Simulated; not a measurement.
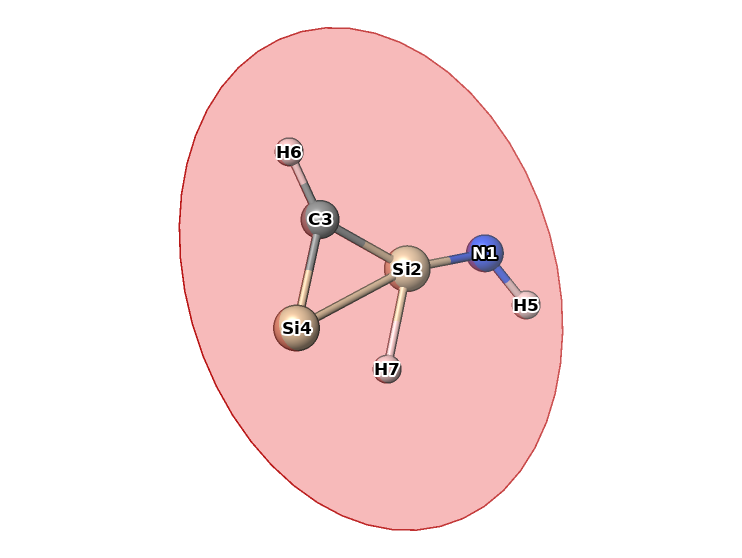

A disc through the centre of mass is drawn in. Depth is shown by fading: the farther an atom, the more it takes the colour of the background. The geometry was computed by an optimisation with PBE0-D4/def2-TZVP. No frequency run is at hand to confirm it as a minimum.

**Is the plane of the disc a mirror plane of the structure?**

Yes. The reflection leaves N1, Si2, C3, Si4, H5, H6, H7 in place. The point group is Cs.

Cost: the PBE0-D4/def2-TZVP run behind this (7 atoms in its input) took 26 s (wall time) on 2 threads of Arm Neoverse V1. The host was shared, so the time is rough. The program was a development build.
